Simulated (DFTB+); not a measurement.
## ZnH2S: energy and gradient calculation

- system: ZnH2S
- method: DFTB2, R-SCC (DFTB+ 25.1)

The geometry comes from this level: PBE0-D4/def2-TZVP.

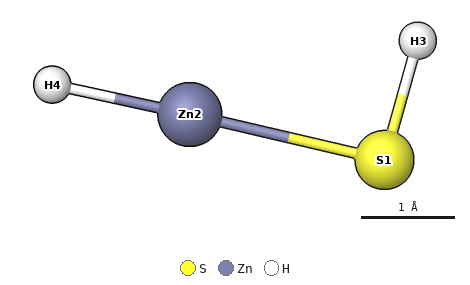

The input geometry (ball-and-stick view, seen at a tilt; atoms are numbered from 1 in the order of the input). Sticks mark near contacts.

Input file (dftb_in.hsd)
```
Geometry = {
  TypeNames = {
    "S" "Zn" "H"
  }
  TypesAndCoordinates [Angstrom] = {
    1 -0.078900 -1.468800 0.308900
    2 -0.340600 0.563600 -0.412000
    3 1.019100 -1.144800 1.014800
    3 -0.544000 1.989700 -0.932000
  }
}

Hamiltonian = DFTB {
  SCC = Yes
  SlaterKosterFiles = Type2FileNames {
    Prefix = "slakos/"
    Separator = ""
    Suffix = ".spl"
    LowerCaseTypeName = Yes
  }
  MaxAngularMomentum = {
    S = "d"
    Zn = "d"
    H = "s"
  }
  SCCTolerance = 1e-09
}

Analysis = {
  PrintForces = Yes
}

Options = {
  WriteResultsTag = Yes
}

ParserOptions = {
  ParserVersion = 14
}
```

Run as:
```bash
dftb+ > run.log
```

The program's output
```
|  DFTB+ development version (commit: a23bfb2)

Reading input file 'dftb_in.hsd'
Parser version: 14

--------------------------------------------------------------------------------
Reading SK-files:
./slakos/ss.spl
./slakos/szn.spl
./slakos/sh.spl
./slakos/znzn.spl
./slakos/znh.spl
./slakos/hh.spl
Done.

Processed input in HSD format written to 'dftb_pin.hsd'

Starting initialization...
--------------------------------------------------------------------------------
OpenMP threads:              1
Chosen random seed:          152849079
Current stacksize:           unlimited
Mode:                        Static calculation
Self consistent charges:     Yes
SCC-tolerance:                 0.100000E-08
Max. scc iterations:                    100
Shell resolved Hubbard:      No
Spin polarisation:           No
Nr. of up electrons:            10.000000
Nr. of down electrons:          10.000000
Periodic boundaries:         No
Electronic solver:           Relatively robust
Mixer:                       Broyden mixer
Mixing parameter:                  0.200000
Nr. of chrg. vec. in memory:            100
Max. SCC-cycles:                        100
Electronic temperature:              0.100000E-07 H      0.272114E-06 eV
Initial charges:             Set automatically (system chrg:   0.000E+00)
Included shells:             S:  s, p, d
                            Zn:  s, p, d
                             H:  s
Extra options:
                             Mulliken analysis
                             Force calculation
Force type                   original

--------------------------------------------------------------------------------

***  Geometry step: 0

 iSCC Total electronic   Diff electronic      SCC error
    1   -0.74650992E+01    0.00000000E+00    0.80236505E+00
    2   -0.74743845E+01   -0.74650992E+01    0.53753814E+00
    3   -0.74813782E+01   -0.92852996E-02    0.42900431E-01
    4   -0.74815020E+01   -0.69936982E-02    0.41295526E-01
    5   -0.74815761E+01   -0.12381865E-03    0.39991007E-03
    6   -0.74815761E+01   -0.74085673E-04    0.71803036E-03
    7   -0.74815761E+01    0.21240417E-07    0.78019037E-05
    8   -0.74815761E+01   -0.39526392E-07    0.20070901E-07
    9   -0.74815761E+01   -0.37942982E-11    0.57021055E-11

Total Energy:                       -7.4691882462 H         -203.2470 eV
Extrapolated to 0K:                 -7.4691882462 H         -203.2470 eV
Total Mermin free energy:           -7.4691882462 H         -203.2470 eV
Force related energy:               -7.4691882462 H         -203.2470 eV

--------------------------------------------------------------------------------
--------------------------------------------------------------------------------
SCC                                    +       0.00 ( 72.7%)       0.01 ( 88.2%)
--------------------------------------------------------------------------------
Missing                                +       0.00 ( 27.3%)       0.00 ( 11.8%)
Total                                  =       0.01 (100.0%)       0.02 (100.0%)
--------------------------------------------------------------------------------
```

File detailed.out
```
Fermi distribution function

Calculation with static geometry

********************************************************************************
 iSCC Total electronic   Diff electronic      SCC error
    9   -0.74815761E+01   -0.37942982E-11    0.57021055E-11
********************************************************************************

 Total charge:    -0.00000000

 Atomic gross charges (e)
 Atom           Charge
    1      -0.38052985
    2       0.47447226
    3       0.12403290
    4      -0.21797530

Nr. of electrons (up):     20.00000000
Atom populations (up)
 Atom       Population
    1       6.38052985
    2      11.52552774
    3       0.87596710
    4       1.21797530

l-shell populations (up)
 Atom Sh.   l       Population
    1   1   0       1.82556099
    1   2   1       4.56658734
    1   3   2      -0.01161848
    2   1   0       1.08372975
    2   2   1       0.53656732
    2   3   2       9.90523067
    3   1   0       0.87596710
    4   1   0       1.21797530

Orbital populations (up)
 Atom Sh.   l   m       Population  Label
    1   1   0   0       1.82556099  s
    1   2   1  -1       1.51771468  p_y
    1   2   1   0       1.62774997  p_z
    1   2   1   1       1.42112270  p_x
    1   3   2  -2       0.00038476  d_xy
    1   3   2  -1       0.00002107  d_yz
    1   3   2   0       0.00169493  d_z2
    1   3   2   1      -0.00550043  d_xz
    1   3   2   2      -0.00821882  d_x2-y2
    2   1   0   0       1.08372975  s
    2   2   1  -1       0.35213925  p_y
    2   2   1   0       0.12086087  p_z
    2   2   1   1       0.06356720  p_x
    2   3   2  -2       1.99033274  d_xy
    2   3   2  -1       1.97227014  d_yz
    2   3   2   0       1.98890220  d_z2
    2   3   2   1       1.99843391  d_xz
    2   3   2   2       1.95529168  d_x2-y2
    3   1   0   0       0.87596710  s
    4   1   0   0       1.21797530  s

Fermi level:                        -0.1391164861 H           -3.7856 eV
Band energy:                        -7.4023365048 H         -201.4278 eV
TS:                                  0.0000000000 H            0.0000 eV
Band free energy (E-TS):            -7.4023365048 H         -201.4278 eV
Extrapolated E(0K):                 -7.4023365048 H         -201.4278 eV
Input / Output electrons (q):     20.0000000000     20.0000000000

Energy H0:                          -7.4945605235 H         -203.9374 eV
Energy SCC:                          0.0129844231 H            0.3533 eV
Total Electronic energy:            -7.4815761004 H         -203.5840 eV
Repulsive energy:                    0.0123878542 H            0.3371 eV
Total energy:                       -7.4691882462 H         -203.2470 eV
Extrapolated to 0:                  -7.4691882462 H         -203.2470 eV
Total Mermin free energy:           -7.4691882462 H         -203.2470 eV
Force related energy:               -7.4691882462 H         -203.2470 eV

Non-constrained calculation

SCC converged

Total Forces
    1     -0.000655818940      0.008006723312     -0.002570320730
    2     -0.002784499483      0.000639411983     -0.002171410335
    3      0.002752633725     -0.003993979409      0.003028726905
    4      0.000687684699     -0.004652155885      0.001713004160

Maximal derivative component:        0.800672E-02 au

Dipole moment:    0.21429312    0.47363429    0.03022300 au
Dipole moment:    0.54467882    1.20385839    0.07681920 Debye
```

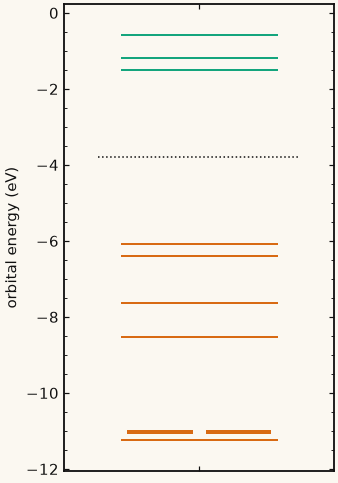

Orbital energies near the frontier; the dotted line parts filled from empty levels, and levels within 0.02 eV of each other stand side by side. Highest filled −6.07 eV, lowest empty −1.50 eV, 4.57 eV apart.

Summary

```tsv
quantity	value
outcome	converged
Mermin free energy	−7.469188 hartree
basis functions	20
largest force	0.434 eV/Å
HOMO	−6.07 eV
LUMO	−1.50 eV
dipole moment	1.32 D
hardware	1 thread of Intel Xeon (Sapphire Rapids), 32 GiB of memory available, shared host
peak memory	0.072 GiB
```

Settings chosen away from the usual ones: scf_conv.

Run time: the DFTB+ run behind this (4 atoms in its input) took 0.08 s of wall time on one thread of Intel Xeon Platinum 8488C (Sapphire Rapids). The machine was shared with other jobs.
